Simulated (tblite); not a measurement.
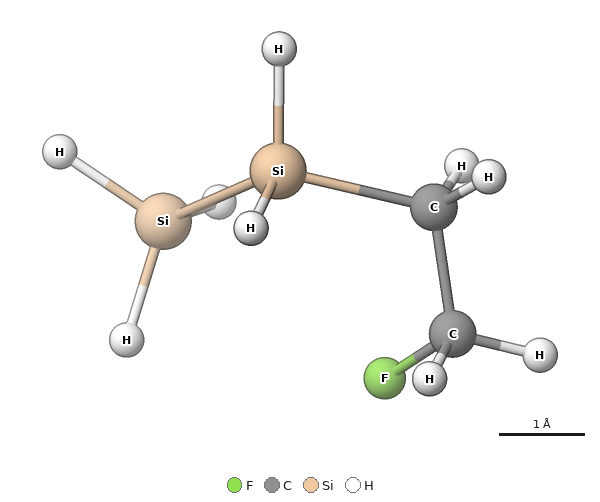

*The input geometry (ball-and-stick view, seen at a tilt).*

Bond lengths as drawn: C–C 1.51 Å, C–F 1.38 Å, C–H 1.09 to 1.10 Å, C–Si 1.92 Å, H–Si 1.46 to 1.47 Å and Si–Si 2.31 Å.

# C$_{2}$H$_{9}$FSi$_{2}$: frequency calculation

- system: C$_{2}$H$_{9}$FSi$_{2}$, SMILES FCC[SiH2][SiH3]
- method: GFN2-xTB harmonic vibrations, gas phase (tblite 0.8.0)

**The program's output**
```
mode    cm-1     km/mol
  1      42.2      2.00
  2      68.5      0.97
  3      89.7      2.12
  4     145.9      7.63
  5     220.8      1.38
  6     358.3     56.05
  7     424.1      9.93
  8     451.4     33.54
  9     467.7      6.29
 10     488.0      3.51
 11     595.6      8.75
 12     648.4    319.44
 13     688.8     71.08
 14     761.9    635.24
 15     793.7    155.51
 16     804.2    113.29
 17     814.6    118.18
 18     824.7     96.80
 19     954.1     99.43
 20     968.4     13.14
 21    1082.7     42.09
 22    1167.8      6.22
 23    1205.2     19.23
 24    1291.2      2.67
 25    1333.9     11.16
 26    1462.0      2.15
 27    1473.8      0.74
 28    2172.7    303.66
 29    2189.8    152.88
 30    2213.2    395.69
 31    2239.6    325.64
 32    2260.7    320.65
 33    2927.1     51.60
 34    2947.9     27.22
 35    2983.7     50.70
 36    2999.7     19.54
```

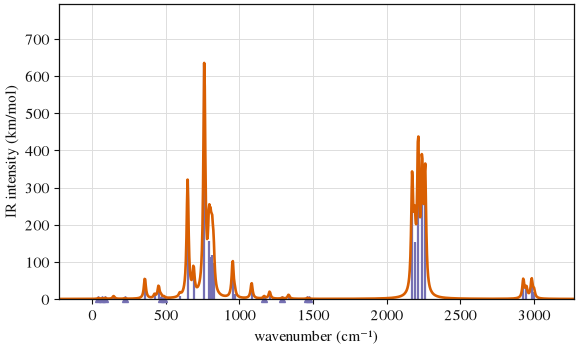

*Harmonic infrared spectrum, unscaled: sticks (degenerate modes added up, dark ones marked on the axis) with a Lorentzian envelope of 16 cm⁻¹ full width, scaled to the tallest stick.*

36 modes from 42 to 3000 cm⁻¹, none imaginary. The strongest line is at 762 cm⁻¹ (635 km/mol).

The run was set up as follows.

**Input file**
```
{"job": {"kind": "ir", "xc": "GFN2-xTB", "basis": "xTB"}, "charge": 0, "multiplicity": 1}
F     -0.763265     1.755759    -0.161551
C     -1.692586     0.743972    -0.292806
C     -1.026478    -0.534766    -0.755123
Si     0.371356    -1.088869     0.433269
Si     2.100976     0.445561     0.464189
H     -2.441779     1.109881    -1.004645
H     -2.153632     0.621046     0.692779
H     -1.799055    -1.298579    -0.836209
H     -0.624652    -0.379598    -1.757524
H      0.742107    -2.431820    -0.039548
H     -0.287061    -1.302549     1.732922
H      3.350441    -0.214618     0.862877
H      2.340216     1.031449    -0.857338
H      1.882732     1.542658     1.406937
```

The first line tells a small driver script what to run in tblite; the rest is the geometry in Å.

Launch command:
```bash
OMP_NUM_THREADS=1 python <driver script> task.json out
```

**Summary**

| quantity | value |
| --- | --- |
| outcome | converged |
| total energy | −463.8054 eV |
| zero-point energy | 60.8450 kcal/mol |
| hardware | 1 CPU thread, shared host |
| peak memory | 0.18 GiB |

The GFN2-xTB harmonic vibrations run behind this (14 atoms in its input) needed 0.38 s on one thread of Arm Neoverse V1. The machine was shared with other jobs.
